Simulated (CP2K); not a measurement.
**Near-edge X-ray absorption of trifluoroacetic acid by TDDFT**

Aim: the absorption lines of gas-phase trifluoroacetic acid (C K edge), atom by atom, and how they depend on functional, basis and the core-level correction.

Program: CP2K 2026.2. Level of theory: linear-response TDDFT with core-valence separation, all-electron GAPW. Results are calculated unless marked as measured.

## Step 1: The starting structure

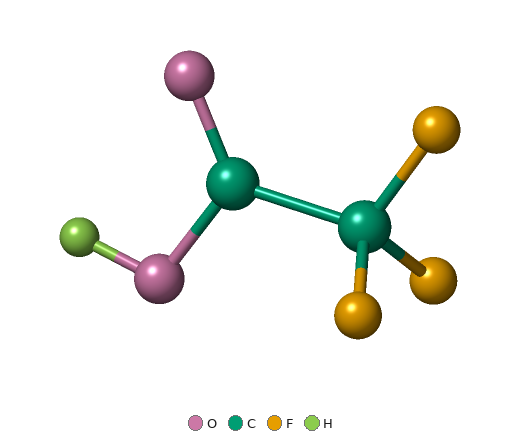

The starting structure, seen from a free direction (oxygen pink, carbon teal, fluorine orange, hydrogen green).

Bond lengths: O1–C2 1.359 Å, C2–O3 1.225 Å, C2–C4 1.532 Å, C4–F5 1.363 Å, C4–F6 1.362 Å, C4–F7 1.363 Å, O1–H8 0.981 Å. Angles: O1–C2–O3 118.6°, O1–C2–C4 114.1°, O3–C2–C4 127.3°, C2–O1–H8 104.5°, C2–C4–F5 112.3°, C2–C4–F6 112.9°, C2–C4–F7 112.3°, F5–C4–F6 106.3°, F5–C4–F7 106.3°, F6–C4–F7 106.3°.

## Step 2: Relaxing the start structure

The start structure is a rough guess, built from the bonding pattern.

Contents of run.inp:

```
&GLOBAL
  PROJECT mol
  RUN_TYPE GEO_OPT
  PRINT_LEVEL LOW
  PREFERRED_DIAG_LIBRARY SCALAPACK
&END GLOBAL
&MOTION
  &GEO_OPT
    OPTIMIZER BFGS
    MAX_ITER 60
    MAX_FORCE 6.0E-4
    MAX_DR 6.0E-3
    RMS_DR 3.0E-3
  &END GEO_OPT
&END MOTION
&FORCE_EVAL
  &DFT
    BASIS_SET_FILE_NAME BASIS_MOLOPT_UZH
    POTENTIAL_FILE_NAME POTENTIAL_UZH
    CHARGE 0
    &MGRID
      CUTOFF 320
      REL_CUTOFF 40
    &END MGRID
    &SCF
      EPS_SCF 1.0E-6
      MAX_SCF 60
    &END SCF
    &XC
      &XC_FUNCTIONAL PBE
      &END XC_FUNCTIONAL
    &END XC
  &END DFT
  &SUBSYS
    &CELL
      ABC 11 11 11
      PERIODIC XYZ
    &END CELL
    &TOPOLOGY
      &CENTER_COORDINATES
      &END CENTER_COORDINATES
    &END TOPOLOGY
    &COORD
      O     1.297800   -0.829200    0.359700
      C     0.578500    0.253400   -0.037200
      O     1.177100    1.284000   -0.319900
      C    -0.934900    0.018000   -0.075200
      F    -1.434700   -0.333100    1.143800
      F    -1.633700    1.118300   -0.471300
      F    -1.281200   -0.983300   -0.933400
      H     2.231100   -0.528100    0.333400
    &END COORD
    &KIND O
      BASIS_SET TZV2P-MOLOPT-PBE-GTH-q6
      POTENTIAL GTH-PBE-q6
    &END KIND
    &KIND C
      BASIS_SET TZV2P-MOLOPT-PBE-GTH-q4
      POTENTIAL GTH-PBE-q4
    &END KIND
    &KIND F
      BASIS_SET TZV2P-MOLOPT-PBE-GTH-q7
      POTENTIAL GTH-PBE-q7
    &END KIND
    &KIND H
      BASIS_SET TZV2P-MOLOPT-PBE-GTH-q1
      POTENTIAL GTH-PBE-q1
    &END KIND
  &END SUBSYS
&END FORCE_EVAL
```

Command:

```console
> OMP_NUM_THREADS=4 cp2k.psmp -i run.inp -o run.out
```

Numbers of over 12 decimals in the logs are rounded to 6 here.

Output:

```text
 [... set-up and first SCF ...]
    15 DIIS/Diag.  0.12E-05    0.5     0.00000087      -116.7543566925 -1.90E-11
  *** SCF run converged in    15 steps ***
  Electronic density on regular grids:        -42.0000008416       -0.0000008416
  Core density on regular grids:               41.9999999987       -0.0000000013
  Total charge density on r-space grids:       -0.0000008428
  Total charge density g-space grids:          -0.0000008428
  Overlap energy of the core charge distribution:               3.4268e-07
[...]
Total charge density on r-space grids:       -0.0000065359
  Total charge density g-space grids:          -0.0000065359
  Overlap energy of the core charge distribution:               4.72775e-07
  Self energy of the core charge distribution:               -304.212909
  Core Hamiltonian energy:                                     86.721533
  Hartree energy:                                             125.494677
  Exchange-correlation energy:                                -24.763219
  Total energy:                                              -116.759918
 ENERGY| Total FORCE_EVAL ( QS ) energy [hartree]           -116.759918
```

It took 4.1 min on 4 threads of Arm Neoverse V1, shared host; peak memory 0.81 GiB; 8.5 min of CPU time.

The optimisation converged. Bond lengths (Å): O1–C2 1.355, C2–O3 1.211, C2–C4 1.555, C4–F5 1.364, C4–F6 1.347, C4–F7 1.362, O–H 0.981.

## Step 3: C K edge, PBEh(45%), aug-cc-pVDZ

One atom of each bonding pattern is excited: C2 (bonded to C and 2 O) and C4 (bonded to C and 3 F).

Contents of run.inp:

```
&GLOBAL
  PROJECT mol
  RUN_TYPE ENERGY
  PRINT_LEVEL LOW
  PREFERRED_DIAG_LIBRARY SCALAPACK
&END GLOBAL
&FORCE_EVAL
  &DFT
    BASIS_SET_FILE_NAME EMSL_BASIS_SETS
    POTENTIAL_FILE_NAME POTENTIAL
    AUTO_BASIS RI_XAS MEDIUM
    CHARGE 0
    &MGRID
      CUTOFF 300
      REL_CUTOFF 50
      NGRIDS 5
    &END MGRID
    &QS
      METHOD GAPW
    &END QS
    &POISSON
      PERIODIC NONE
      PSOLVER WAVELET
    &END POISSON
    &SCF
      SCF_GUESS ATOMIC
      EPS_SCF 1.0E-07
      MAX_SCF 60
    &END SCF
    &XC
      &XC_FUNCTIONAL
        &HYB_GGA_XC_PBEH
          _BETA 0.45
        &END HYB_GGA_XC_PBEH
      &END XC_FUNCTIONAL
      &HF
        FRACTION 0.45
        &MEMORY
          MAX_MEMORY 6000
        &END MEMORY
      &END HF
    &END XC
    &XAS_TDP
      &DONOR_STATES
        DEFINE_EXCITED BY_INDEX
        ATOM_LIST 2 4
        STATE_TYPES 1s 1s
        N_SEARCH 7
        LOCALIZE
      &END DONOR_STATES
      TAMM_DANCOFF T
      N_EXCITED 30
      GRID C 150 200
      &KERNEL
        RI_REGION 3
        &XC_FUNCTIONAL
          &HYB_GGA_XC_PBEH
            _BETA 0.45
          &END HYB_GGA_XC_PBEH
        &END XC_FUNCTIONAL
        &EXACT_EXCHANGE
          FRACTION 0.45
        &END EXACT_EXCHANGE
      &END KERNEL
    &END XAS_TDP
    &LOCALIZE
    &END LOCALIZE
  &END DFT
  &SUBSYS
    &CELL
      ABC 12 12 12
      PERIODIC NONE
    &END CELL
    &TOPOLOGY
      &CENTER_COORDINATES
      &END CENTER_COORDINATES
    &END TOPOLOGY
    &COORD
      O     1.224069   -0.836873    0.376053
      C     0.600756    0.288992   -0.048595
      O     1.120680    1.340866   -0.350105
      C    -0.931427    0.027555   -0.084881
      F    -1.377486   -0.327131    1.154006
      F    -1.591254    1.132025   -0.482407
      F    -1.231235   -0.982890   -0.947636
      H     2.185897   -0.642543    0.383564
    &END COORD
    &KIND O
      BASIS_SET aug-cc-pVDZ
      POTENTIAL ALL
    &END KIND
    &KIND C
      BASIS_SET aug-cc-pVDZ
      POTENTIAL ALL
    &END KIND
    &KIND F
      BASIS_SET aug-cc-pVDZ
      POTENTIAL ALL
    &END KIND
    &KIND H
      BASIS_SET aug-cc-pVDZ
      POTENTIAL ALL
    &END KIND
  &END SUBSYS
&END FORCE_EVAL
```

Output:

```text
[banner, memory and clock lines left out]
 [... set-up lines ...]
 [... banner ...]
 TOTAL NUMBERS AND MAXIMUM NUMBERS
  Total number of            - Atomic kinds:                                   4
                             - Atoms:                                          8
                             - Shell sets:                                    61
                             - Shells:                                        68
                             - Primitive Cartesian functions:                126
                             - Cartesian basis functions:                    184
                             - Spherical basis functions:                    170
  Maximum angular momentum of the orbital basis functions:                     2
 SCF PARAMETERS         Density guess:                                    ATOMIC
                        max_scf:                                              60
                        max_scf_history:                                       0
                        max_diis:                                              4
                        eps_scf:                                        1.00E-07
                        eps_scf_history:                                0.00E+00
                        eps_diis:                                       1.00E-01
                        eps_eigval:                                     1.00E-05
                        level_shift [a.u.]:                             0.000000
                        Mixing method:                           DIRECT_P_MIXING
                        No outer SCF
 Extrapolation method: initial_guess
 Number of electrons:                                                         56
 Number of occupied orbitals:                                                 28
 Number of molecular orbitals:                                                28
 Number of orbital functions:                                                170
 Number of independent orbital functions:                                    170
 SCF WAVEFUNCTION OPTIMIZATION
  Step     Update method      Time    Convergence         Total energy    Change
     1 P_Mix/Diag. 0.40E+00    9.7     0.44274201      -527.6524359491 -5.28E+02
     2 P_Mix/Diag. 0.40E+00    1.9     0.25754617      -526.9707853291  6.82E-01
     3 P_Mix/Diag. 0.40E+00    2.1     0.16135406      -526.6621019958  3.09E-01
     4 P_Mix/Diag. 0.40E+00    2.0     0.10790483      -526.5156608242  1.46E-01
     5 P_Mix/Diag. 0.40E+00    2.2     0.07424496      -526.4422703239  7.34E-02
     6 DIIS/Diag.  0.51E-02    2.1     0.06239154      -526.4036464717  3.86E-02
     7 DIIS/Diag.  0.15E-02    1.8     0.00201177      -526.3539084384  4.97E-02
     8 DIIS/Diag.  0.80E-03    1.8     0.00042904      -526.3539162357 -7.80E-06
     9 DIIS/Diag.  0.13E-02    1.8     0.00142736      -526.3539157682  4.67E-07
    10 DIIS/Diag.  0.31E-03    1.8     0.00019494      -526.3539182234 -2.46E-06
    11 DIIS/Diag.  0.49E-04    2.2     0.00004509      -526.3539182982 -7.48E-08
    12 DIIS/Diag.  0.39E-04    2.0     0.00000900      -526.3539183000 -1.82E-09
    13 DIIS/Diag.  0.49E-05    1.9     0.00000409      -526.3539183012 -1.23E-09
    14 DIIS/Diag.  0.44E-05    1.9     0.00000181      -526.3539183013 -3.22E-11
    15 DIIS/Diag.  0.16E-05    1.9     0.00000059      -526.3539183013 -7.28E-12
    16 DIIS/Diag.  0.92E-06    1.8     0.00000040      -526.3539183013 -4.55E-13
    17 DIIS/Diag.  0.26E-06    1.7     0.00000010      -526.3539183013 -7.96E-13
  *** SCF run converged in    17 steps ***
  Electronic density on regular grids:        -39.3887541821       16.6112458179
  Core density on regular grids:               56.0000000000        0.0000000000
  Hard and soft densities (Lebedev):         -198.3203502755     -181.7091077014
  Total Rho_soft + Rho1_hard - Rho1_soft      -55.9999967562
  Total charge density (r-space):               0.0000032438
  Total Rho_soft + Rho0_soft (g-space):         0.0000029129
  Overlap energy of the core charge distribution:               1.95364e-06
  Self energy of the core charge distribution:               -519.146377
  Core Hamiltonian energy:                                    -41.667342
  Hartree energy:                                             126.113398
  Exchange-correlation energy:                                -12.668771
  Hartree-Fock Exchange energy:                               -25.766857
  GAPW| Exc from hard and soft atomic rho1:                   -20.759681
  GAPW| local Eh = 1 center integrals:                        -32.458291
  Total energy:                                              -526.353918
  !===========================================================================!
  !                              XAS TDP                                      !
  !    Starting TDDFPT driven X-rays absorption spectroscopy calculations     !
  !===========================================================================!
  # Create and initialize the XAS_TDP environment
 LOCALIZE| The spread relative to a set of orbitals is computed
 LOCALIZE| Orbitals to be localized: Those with index between          1 and        7
 LOCALIZE| Spread defined by the Berry phase operator
 LOCALIZE| Optimal unitary transformation generated by Jacobi algorithm
  XAS_TDP| Reference calculation: Restricted Closed-Shell Kohn-Sham
  XAS_TDP| Tamm-Dancoff Approximation (TDA): On
  XAS_TDP| Transition Dipole Representation: VELOCITY
  XAS_TDP| EPS_PGF_XAS: 1.0E-05 (= EPS_PGF_ORB)
  XAS_TDP| EPS_FILTER: 1.0E-10
  XAS_TDP| Radial Grid(s) Info: Kind,  na,  nr
                                   C, 150, 200
  XAS_TDP| RI Region's Radius:  3.00 Ang
  XAS_TDP| XC Kernel Functional(s) used for the kernel:
 [... set-up lines ...]
  XAS_TDP| Exact Exchange Kernel: Yes
  EXACT_EXCHANGE| Scale: 0.450
  EXACT_EXCHANGE| Potential : Coulomb
  EXACT_EXCHANGE| EPS_SCREENING: 1.0E-08
  XAS_TDP| Overlap matrix occupation:  1.00
  # Localizing core orbitals for better identification
    Spread Functional     sum_in -w_i ln(|z_in|^2)    sum_in w_i(1-|z_in|^2)
                          sum_in w_i(1-|z_in|^2)/n
    Initial Spread (Berry) :                 0.5125933996        0.5120565611
                                             0.0731509373
    Localization by iterative Jacobi rotation
    Localization  for spin   1 converged in      2 iterations
    Spread Functional     sum_in -w_i ln(|z_in|^2)    sum_in w_i(1-|z_in|^2)
                          sum_in w_i(1-|z_in|^2)/n
    Total Spread (Berry) :                   0.4289516175        0.4285643736
                                             0.0612234819
  # Diagonalize localized MOs wrt the KS matrix in the subspace of each excited
    atom for better donor state identification.
  # Assign the relevant subset of the    7  lowest energy MOs to excited atoms
                    Associated    Associated        Distance to   MO spread (Ang^2)
  Spin  MO index    atom index     atom kind    MO center (Ang)   -w_i ln(|z_ij|^2)
     1         6             4             C          1.436E-04           2.751E-02
     1         7             2             C          8.840E-05           2.754E-02
  # Integrating the xc kernel on the atomic grids ...
      Excited atom, natoms in RI_REGION:
                 2                    8
                 4                    7
  # Computing the RI 3-center Coulomb integrals ...
  # Computing the RI 3-center Exchange integrals for batch    1(/   1) of 2 atoms of kind: C
  # Start of calculations for donor state of type 1s for atom   2 of kind C
    The following localized MO(s) have been associated with the donor state(s)
    based on the overlap with the components of a minimal STO basis:
                                             Spin   MO index     overlap(sum)
                                                1          7          1.00031
    The next best overlap for spin 1 is 0.00000 for MO with index    1
    Mulliken population analysis retricted to the associated MO(s) yields:
                                                  Spin  MO index     charge
                                                     1         7      1.001
    Calculations done:
    First singlet XAS excitation energy (eV):                283.473653
  # Start of calculations for donor state of type 1s for atom   4 of kind C
    The following localized MO(s) have been associated with the donor state(s)
    based on the overlap with the components of a minimal STO basis:
                                             Spin   MO index     overlap(sum)
                                                1          6          0.99764
    The next best overlap for spin 1 is 0.00000 for MO with index    1
    Mulliken population analysis retricted to the associated MO(s) yields:
                                                  Spin  MO index     charge
                                                     1         6      0.998
    Calculations done:
    First singlet XAS excitation energy (eV):                288.800154
  !===========================================================================!
  !     End of TDDFPT driven X-rays absorption spectroscopy calculations      !
  !===========================================================================!
 ENERGY| Total FORCE_EVAL ( QS ) energy [hartree]           -526.353918
```

It took 52 s on 4 threads; peak memory 1.8 GiB.

170 basis functions. The leading line of an atom is its first one with 35 % of the strongest within 2.5 eV of its lowest line over the strength cut. The first lines with a strength over 0.0015, states within 0.01 eV together:

```csv
atom,energy (eV),states,"strength, one atom"
C2 (bonded to C and 2 O),283.47,1,0.0730
,288.78,1,0.0033
,290.11,1,0.0040
,290.59,1,0.0211
,290.77,1,0.0040
,290.88,1,0.0106
,291.53,1,0.0043
C4 (bonded to C and 3 F),288.80,1,0.0365
,290.45,1,0.0851
,291.60,1,0.0505
,292.56,1,0.0636
,292.64,1,0.0083
,293.45,1,0.0280
,293.82,1,0.0025
```

On this uncorrected scale the thresholds (GW2X ionisation energy less its shift, from the run below) lie at C2 291.4 and C4 294.0 eV; lines above them are discretised continuum.

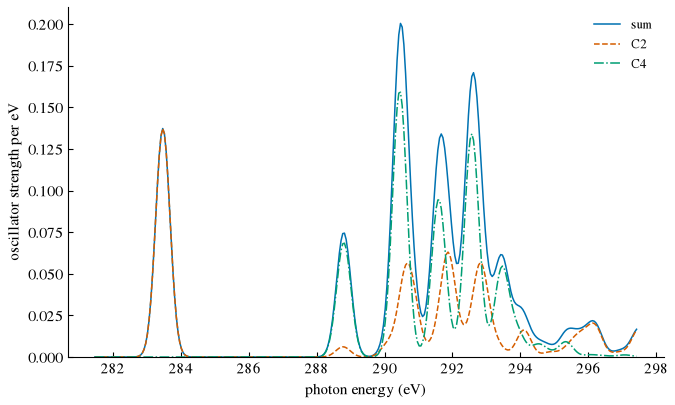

The C K spectrum of all atoms, Gaussian full width 0.5 eV.

## Step 4: GW2X correction, C K edge

Changed: GW2X switched on. The orbitals of the earlier run with this functional and basis are copied in, so most of the SCF is skipped.

Changes to run.inp since step 3:

```diff
@@ -25,3 +25,3 @@
     &SCF
-      SCF_GUESS ATOMIC
+      SCF_GUESS RESTART
       EPS_SCF 1.0E-07
@@ -64,2 +64,4 @@
       &END KERNEL
+      &GW2X
+      &END GW2X
     &END XAS_TDP
```

Output:

```text
 [... SCF ...]
 Total energy:                                              -526.353918
 [...]
  # Start of calculations for donor state of type 1s for atom   2 of kind C
    The following localized MO(s) have been associated with the donor state(s)
    based on the overlap with the components of a minimal STO basis:
                                             Spin   MO index     overlap(sum)
                                                1          7          1.00031
    The next best overlap for spin 1 is 0.00000 for MO with index    1
    Mulliken population analysis retricted to the associated MO(s) yields:
                                                  Spin  MO index     charge
                                                     1         7      1.001
    - GW2X correction for donor MO with spin  1 and MO index    7:
                             iteration                convergence (eV)
                                     1                       11.126839
                                     2                        1.046597
                                     3                        0.004780
      Final GW2X shift for this donor MO (eV):   6.913658
    Calculations done:
    First singlet XAS excitation energy (eV):                290.387311
    Ionization potentials for XPS (GW2X):                    298.273124
  # Start of calculations for donor state of type 1s for atom   4 of kind C
    The following localized MO(s) have been associated with the donor state(s)
    based on the overlap with the components of a minimal STO basis:
                                             Spin   MO index     overlap(sum)
                                                1          6          0.99764
    The next best overlap for spin 1 is 0.00000 for MO with index    1
    Mulliken population analysis retricted to the associated MO(s) yields:
                                                  Spin  MO index     charge
                                                     1         6      0.998
    - GW2X correction for donor MO with spin  1 and MO index    6:
                             iteration                convergence (eV)
                                     1                       11.193413
                                     2                        0.898353
                                     3                        0.003180
      Final GW2X shift for this donor MO (eV):   6.962098
    Calculations done:
    First singlet XAS excitation energy (eV):                295.762251
    Ionization potentials for XPS (GW2X):                    300.987179
  !===========================================================================!
  !     End of TDDFPT driven X-rays absorption spectroscopy calculations      !
  !===========================================================================!
 ENERGY| Total FORCE_EVAL ( QS ) energy [hartree]           -524.418291
```

Wall time 20 s (4 threads); peak memory 1.9 GiB.

The closing ENERGY line (-524.418 Ha) differs from the SCF total energy (-526.354 Ha); it is printed after the GW2X step and isn't used here.

Against PBEh(45%) in aug-cc-pVDZ, the leading lines move by +6.92 eV (C2, to 290.39) and +6.96 eV (C4, to 295.76).

```csv
atom,GW2X shift (eV),core ionisation energy (eV),leading line (eV),term value (eV)
C2,6.91,298.27,290.39,7.88
C4,6.96,300.99,295.76,5.23
```

(Continued in part 2 of 2.)

[Banner, clock and machine lines of the logs are left out without a mark of their own.]

[Logs are printed without paths, hosts, clocks, repeated set-up lines and the standing remarks that a program may print on its own settings, such as how far it seeks lower states.]

[Hosts, paths, dates, database ids (printed as entryN), source tags and the programs' standing remarks are cut or masked in the printed files.]
